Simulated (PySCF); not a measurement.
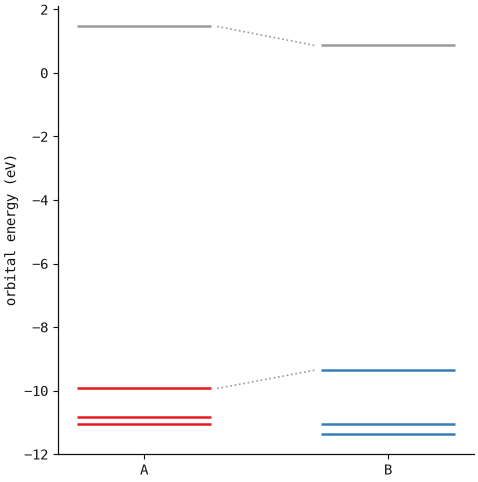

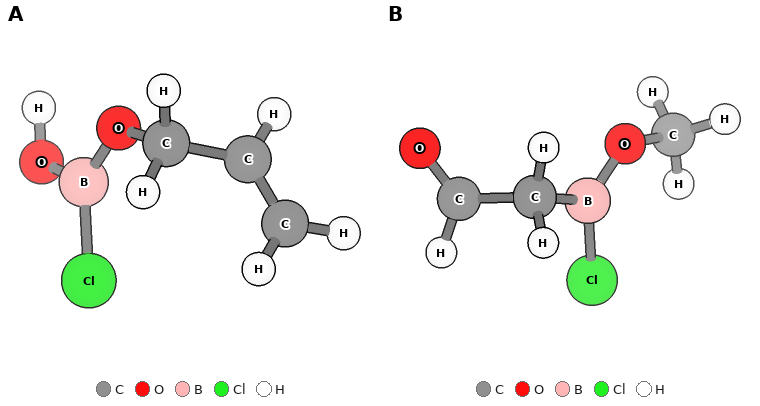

Related molecules: A is C₃H₆BClO₂, SMILES C=CCOB(O)Cl; B is C₃H₆BClO₂, SMILES COB(Cl)CC=O. Frontier orbital energies, ωB97X-D/def2-SVPD with PySCF 2.14.0, at a GFN2-xTB geometry (no frequency check); drawn are at most three filled levels and, in grey, the LUMO with any level within 0.03 eV of it; dotted lines join the HOMOs and the LUMOs.

### What does the change do to the frontier levels?

From A to B the HOMO rises by 0.57 eV and the LUMO falls by 0.60 eV, so the separation goes from 11.39 to 10.22 eV.

Limits of at least one run: empty levels above zero depend strongly on the basis; one conformer of a flexible molecule; the tight-binding geometry is rougher than a DFT one and adds to the error.

Run times: of two timed runs behind this (TDDFT wB97X-D/def2-SVPD; inputs of 13 atoms), the shorter needed 92 s of wall time and the longer 1.8 min, on one thread of Intel Xeon at 2.5 GHz. The hosts were shared with other jobs.
